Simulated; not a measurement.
**SiC: density, localisation and related maps**

```cif
data_structure
_symmetry_space_group_name_H-M 'P 1'
_symmetry_Int_Tables_number 1
_cell_length_a 3.0969
_cell_length_b 3.0969
_cell_length_c 7.5858
_cell_angle_alpha 90.000
_cell_angle_beta 90.000
_cell_angle_gamma 120.000
_cell_volume 63.01
loop_
_atom_site_label
_atom_site_type_symbol
_atom_site_fract_x
_atom_site_fract_y
_atom_site_fract_z
_atom_site_occupancy
Si1 Si 0.00000 0.00000 0.00000 1
C1 C 0.00000 0.00000 0.25000 1
Si2 Si 0.33333 0.66667 0.33333 1
C2 C 0.33333 0.66667 0.58333 1
Si3 Si 0.66667 0.33333 0.66667 1
C3 C 0.66667 0.33333 0.91667 1
```

Space group F-43m; a generated structure, not necessarily the stable one.

Method: DFT PBE, scalar-relativistic, plane waves, PAW.

In a PAW calculation such maps are meaningful between the atoms, not at the nuclei.

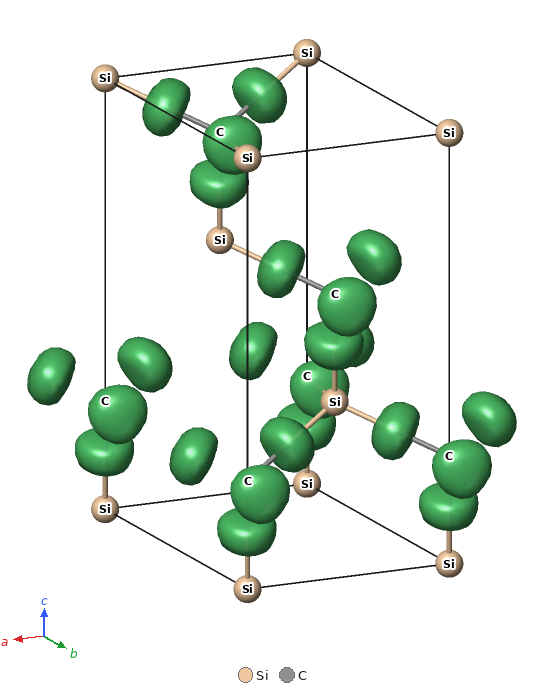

Figure 1. Isosurface of the ELF at 0.85 (green), seen at an oblique angle. Only the valence region is drawn (cores and ρ < 0.01 e/Å³ removed). Sticks mark near contacts.

Q: What do the ELF domains correspond to?

A: The ELF exceeds this value in twelve regions between bonded C–Si atoms (shared pairs), counted in one cell of 6 atoms. Any copies at cell faces, edges or corners count once. Profiles from the grid: Si–C (1.90 Å): the ELF peaks at about 0.95 between the atoms: a shared electron pair.

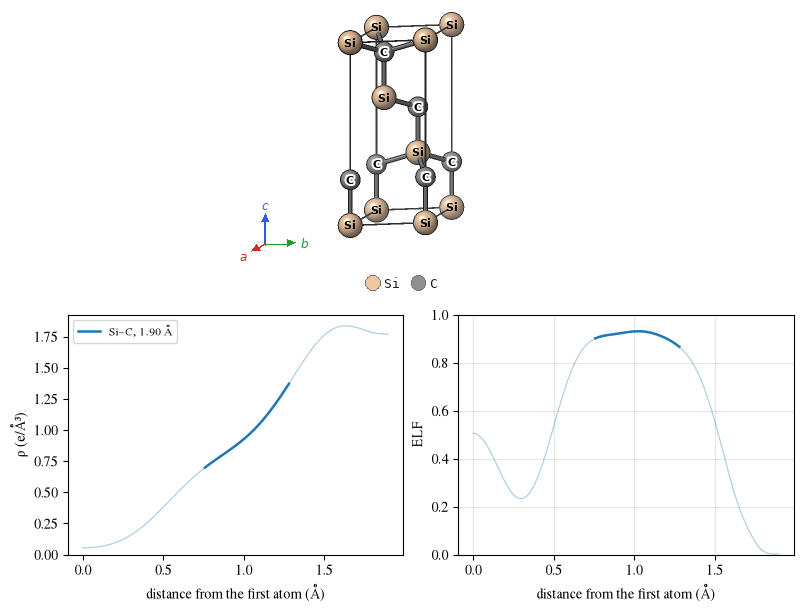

Figure 2. Valence charge density (pseudo) and ELF along straight lines between neighbouring atoms. Thin, pale parts lie inside the atomic spheres. The structure is drawn too.

Q: What kind of bonding do the profiles show?

A: Si–C (1.90 Å): ρ at the midpoint is about 0.87 e/Å³; the ELF peaks at about 0.95 between the atoms (localised, covalent bonding).

Q: Does the calculation make it a metal, or give it a gap?

A: It is gapped, with a Kohn–Sham gap of 1.4 eV on the k-point mesh (the band edges may lie off the mesh, which would make the gap smaller).

The PBE cell relaxation behind this (6 atoms in its input) took 12 s (wall time) on 4 threads of Intel Xeon Platinum 8488C (Sapphire Rapids), with a peak memory of 0.46 GiB. Launch command: `dft run input.yaml --threads 4 --pin off --max-ram 10240MiB --backend cpu --events-out ev --progress --plain --runs-dir out`. The host was shared, and the program was a development build.
